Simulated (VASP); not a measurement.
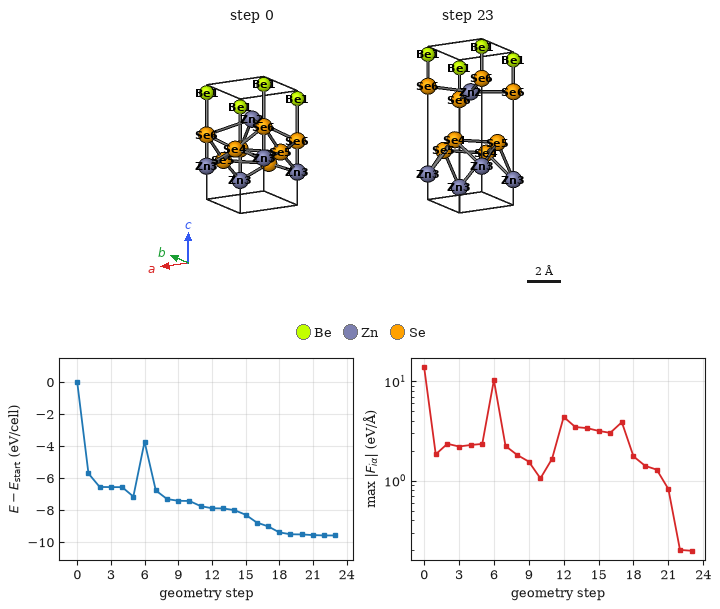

First and last geometry of a relaxation of a crystal of BeZn2Se3 (a generated structure, set up in P4mm), with the history of the run. Style: ball-and-stick. Shown: the cell of the calculation, from a free direction.

The run lets cell and atoms move.

All numbers below come from VASP 6.6.1, Kohn-Sham DFT of a periodic cell, PBE, VASP PAW PBE potentials, recommended.

Input
```
SYSTEM = BeZn2Se3
ALGO     = Fast           ! electronic algorithm
EDIFF    = 1E-4           ! SCF threshold, eV
EDIFFG   = -0.08          ! ionic threshold
ENCUT    = 520            ! plane-wave cutoff, eV
GGA      = PE             ! functional
IBRION   = 2              ! ionic algorithm
ISIF     = 3              ! what is computed and relaxed
ISMEAR   = 0              ! smearing method
LASPH    = .TRUE.         ! aspherical terms in the spheres
LCHARG   = .FALSE.        ! write CHGCAR
LREAL    = .FALSE.        ! projectors in reciprocal space
LWAVE    = .FALSE.        ! write WAVECAR
NELM     = 60             ! most SCF steps
NSW      = 24             ! ionic steps
PREC     = Normal         ! precision mode
SIGMA    = 0.15           ! smearing width, eV
```

Command:
```bash
cat potpaw_PBE.64/Be/POTCAR potpaw_PBE.64/Zn/POTCAR potpaw_PBE.64/Se/POTCAR > POTCAR
mpirun -np 1 vasp_std > vasp.out
```

Read the history and describe the run.

Answer. The relaxation stopped without meeting its thresholds, so the last structure isn't shown to be converged. After 23 geometry steps the energy has fallen by 9.567 eV per cell of the calculation. The largest force component goes from 14 to 0.2 eV/Å. Pressure: 32.41 GPa at the start and 0.15 GPa at the end. Se6 moves most relative to the cell: 1.76 Å along +c. Largest moves by element: Se 1.76 Å, Zn 1.20 Å, Be 0.18 Å. Cell: a = b 4.130 → 3.892 Å (−5.8 %), c 7.363 → 9.846 Å (+33.7 %). Volume +18.7 %. Among the contacts that change: Zn3–Se6 2.014 → 5.650 Å, Se4–Se6 2.382 → 4.178 Å, Be1–Se6 2.711 → 2.044 Å, Zn3–Se4 2.224 → 2.757 Å. New near contacts form, among them: Be1–Zn3 (2.64 → 2.15 Å). Near contacts open, among them: Se4–Se6 (2.38 → 4.18 Å), Se5–Se6 (2.38 → 4.18 Å), Zn3–Se6 (2.01 → 5.65 Å). Among the angles between lasting bonds that change: Zn3–Se5–Zn3 136.4° → 89.8°, Se4–Zn3–Se4 136.4° → 89.8°, Se4–Zn3–Se5 82.1° → 59.9°. The space group stays P4mm (No. 99). The volume changes by over a tenth within one run on a fixed set of plane waves, so the end point should be relaxed again from the new cell.

| step | E − E(0), meV/atom | largest force component, eV/Å | pressure, GPa | volume, Å³/atom |
| --- | --- | --- | --- | --- |
| 0 | 0.00 | 13.9638 | 32.41 | 20.935 |
| 1 | -949.55 | 1.8427 | -6.09 | 36.548 |
| 2 | -1089.74 | 2.3520 | -2.68 | 28.540 |
| 3 | -1091.16 | 2.2086 | -3.89 | 29.547 |
| 4 | -1091.77 | 2.2866 | -3.34 | 29.055 |
| 5 | -1189.42 | 2.3456 | -2.26 | 27.108 |
| 6 | -618.66 | 10.2947 | 13.22 | 21.736 |
| 7 | -1125.99 | 2.2358 | -0.96 | 26.188 |
| 8 | -1215.37 | 1.8172 | 3.70 | 23.710 |
| 9 | -1233.80 | 1.5562 | 0.57 | 25.025 |
| 10 | -1235.51 | 1.0553 | 1.39 | 24.579 |
| 11 | -1289.33 | 1.6600 | 1.85 | 24.251 |
| 12 | -1311.26 | 4.3835 | 3.81 | 23.800 |
| 13 | -1313.59 | 3.4689 | 3.02 | 23.928 |
| 14 | -1330.86 | 3.3829 | 2.93 | 23.938 |
| 15 | -1378.80 | 3.1718 | 2.72 | 23.951 |
| 16 | -1460.22 | 3.0302 | 2.92 | 23.908 |
| 17 | -1499.53 | 3.8812 | 4.40 | 23.558 |
| 18 | -1562.18 | 1.7589 | 2.53 | 24.098 |
| 19 | -1582.29 | 1.4115 | 0.98 | 24.555 |
| 20 | -1583.91 | 1.2917 | 0.15 | 24.719 |
| 21 | -1590.49 | 0.8246 | 0.29 | 24.770 |
| 22 | -1594.50 | 0.2011 | 0.30 | 24.845 |
| 23 | -1594.55 | 0.1970 | 0.15 | 24.853 |

Limits of the set-up: without a dispersion correction the spacing of layers or molecules that only dispersion holds together is unreliable.

The PBE cell relaxation behind this (6 atoms in its input) lasted 6 min of wall time on one MPI rank of Intel Xeon Platinum 8175M (Skylake/Cascade Lake). The host was shared, so the time is rough.
